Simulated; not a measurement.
## Redistribution: C3H9Al + C2H7AlS → C3H9AlS + C2H7Al

Gas-phase species: C3H9Al `C[CH2][AlH][CH3]`, singlet; C2H7AlS `C[CH2][AlH][SH]`, singlet; C3H9AlS `C[CH2][Al]([CH3])[SH]`, singlet; C2H7Al `C[CH2][AlH2]`, singlet. The partners trade H for SH; both sit on Al, so the bond types are kept.

Shapes, held fixed at every level: PBE0-D4/def2-TZVP. Flexible molecules stand in one conformer, not always the lowest. Programs: an electronic-structure code. The zero-point and thermal change to 298 K, harmonic and unscaled (PBE0-D4/def2-TZVP), is 0.0 kJ/mol.

```tsv
level	kind	ΔH(298 K) (kJ/mol)	less CCSD(T)/CBS estimate	core time (sum over the molecules)
SPW92/def2-TZVPP	LDA	+0.5	+1.7	16 s
r2SCAN-D4/def2-TZVPP	meta-GGA	-0.5	+0.7	57 s
BHLYP-D4/def2-TZVPP	global hybrid	-1.6	-0.4	39 s
PBE0-D4/def2-TZVPP	global hybrid	-1.0	+0.2	38 s
wB97M-V/def2-TZVPP	range-separated hybrid	-0.8	+0.4	2.3 min
wB97X-V/def2-TZVPP	range-separated hybrid	-1.0	+0.2	96 s
MP2/def2-SVP	perturbation theory	-1.4	-0.2	–
CCSD(T)/CBS estimate	coupled cluster or CI	-1.2	0.0	–
```

The highest level, CCSD(T)/CBS estimate, gives ΔH(298 K) = -1.2 kJ/mol; the levels span -1.6 to +0.5. That is about zero within the method's error. They disagree on the sign: 1 of 8 are positive. The column of differences is taken from that level and isn't an error. No measured value is set beside it here. The CBS estimate extrapolates MP2 from def2-TZVPP and def2-QZVPP and adds CCSD(T) − MP2 in the triple-zeta set, cores frozen. Core time is wall time times threads, on shared x86 and Arm servers, and rough.

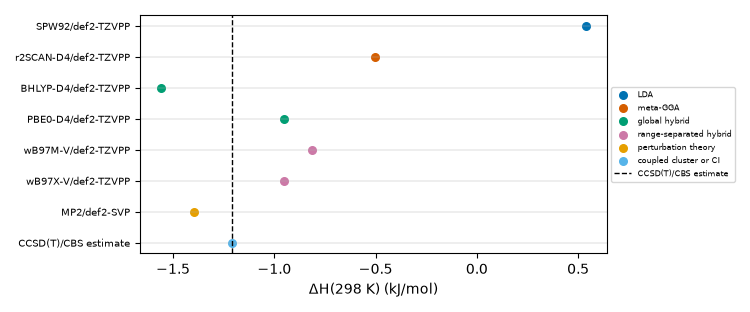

The values of the table, level by level.

Run times: 31 timed runs behind this (inputs of 10 to 14 atoms) needed 1 s to 6.4 min of wall time each (median 4 s), on 2 to 4 threads of Intel Xeon 6975P-C or Intel Xeon at 2.8 GHz (where recorded). For example: BHLYP-D4/def2-TZVPP single point (3 runs), 1.5 to 2.3 s each; PBE0-D4/def2-TZVP vibrational analysis (4 runs), 58 s to 6.4 min each. This isn't a like-for-like benchmark. Some hosts were shared with other jobs. The program was a development build.
